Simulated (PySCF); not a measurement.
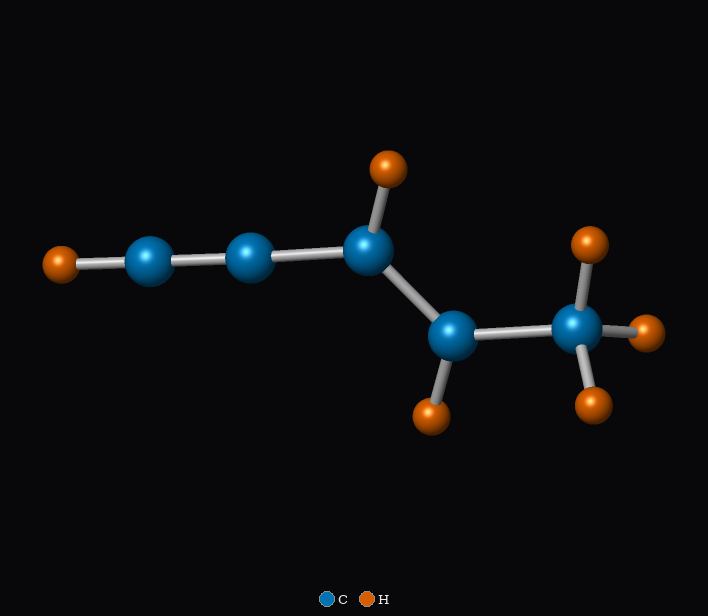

Simulated data, not a measurement (program: PySCF).

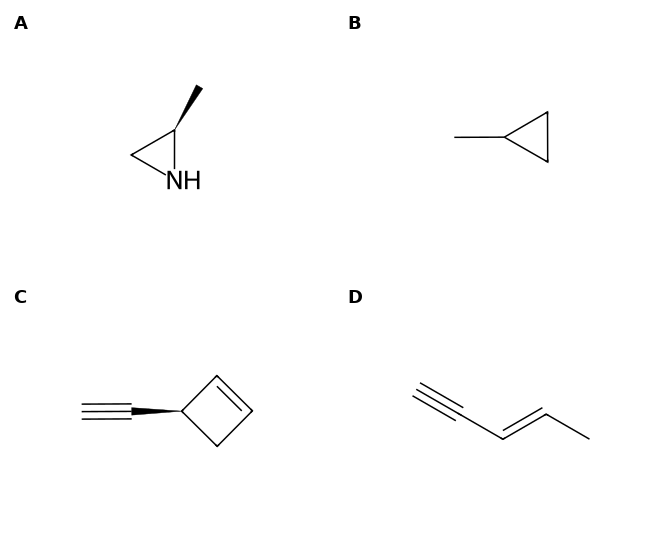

The first picture shows one of the molecules drawn in the second. Which?

D, `C#C/C=C/C`.

Run times: 4 timed runs behind this (inputs of 11 to 12 atoms) took 6.6 s to 1.9 min of wall time each, on 1 to 2 threads of various Intel Xeon processors. The hosts were shared with other jobs.
